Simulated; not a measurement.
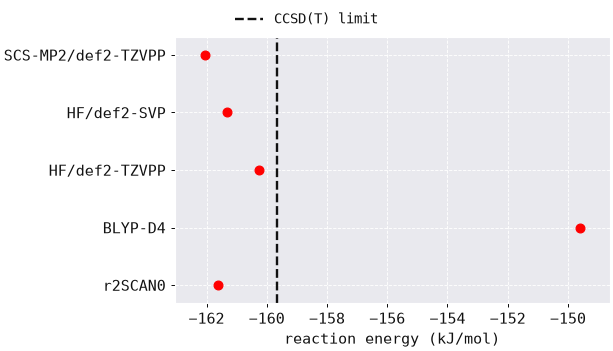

Electronic reaction energy of AlBH₂F₂ (F[B](F)[AlH2]) + CH₄Se (C[SeH]) → CH₅AlSe (C[Se][AlH2]) + BHF₂ (FBF) (SMILES in brackets) at several levels (functionals in def2-TZVPP unless a basis is named), isolated molecules at PBE0-D4 triple-zeta geometries, minima by their frequencies, no zero-point or thermal terms. The line is frozen-core CCSD(T) at the basis limit (MP2 extrapolated from triple and quadruple zeta, plus CCSD(T) less MP2 in a smaller set). No dispersion term is added to r2SCAN0. The distance of SCS-MP2/def2-TZVPP and HF/def2-SVP to the limit includes basis error.

Which level comes closest to the line (CCSD(T) limit), and which misses most?

Answer. Closest HF/def2-TZVPP (−160.2 kJ/mol), against −159.7 kJ/mol; farthest BLYP-D4 (−149.6 kJ/mol).

What range do the values span, the line included?

Answer. From −162.1 kJ/mol (SCS-MP2/def2-TZVPP) to −149.6 kJ/mol (BLYP-D4).

Known limits of this run: no scalar relativity up to krypton; outer-core shells are correlated without core-valence functions, which makes the correlated values less sure.
